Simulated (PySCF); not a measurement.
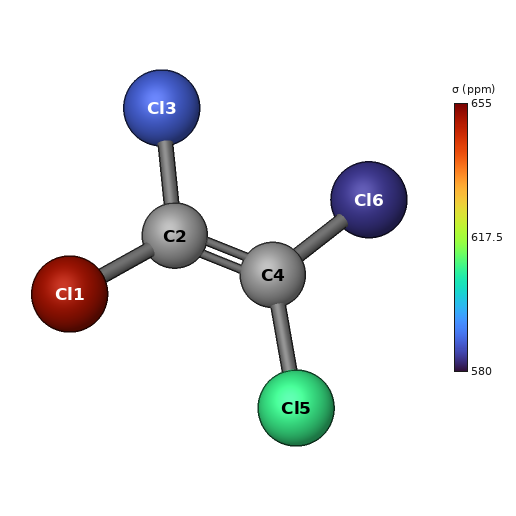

Atoms are coloured by their isotropic NMR shieldings (Cl only, the others grey). Geometry: a frame of a GFN2-xTB molecular-dynamics simulation, not a minimum. Properties computed with GIAO PBE0/pcSseg-1 NMR shielding, non-relativistic, gas phase (PySCF 2.14.0).

**Which Cl atom is the most shielded (lowest chemical shift)?**

Cl1 (651.2 ppm).

**Which Cl atom is the least shielded (highest chemical shift)?**

Cl6 (583.9 ppm).

**How wide is the range of Cl shifts?**

67.3 ppm.

Give the isotropic NMR shieldings of the Cl atoms atom by atom.

```
atom  σ (ppm)
 Cl1    651.2
 Cl3    588.5
 Cl5    609.2
 Cl6    583.9
```

Run time: the PBE0/pcSseg-1 NMR shielding run behind this (6 atoms in its input) took 29 s of wall time on one thread (processor not recorded).
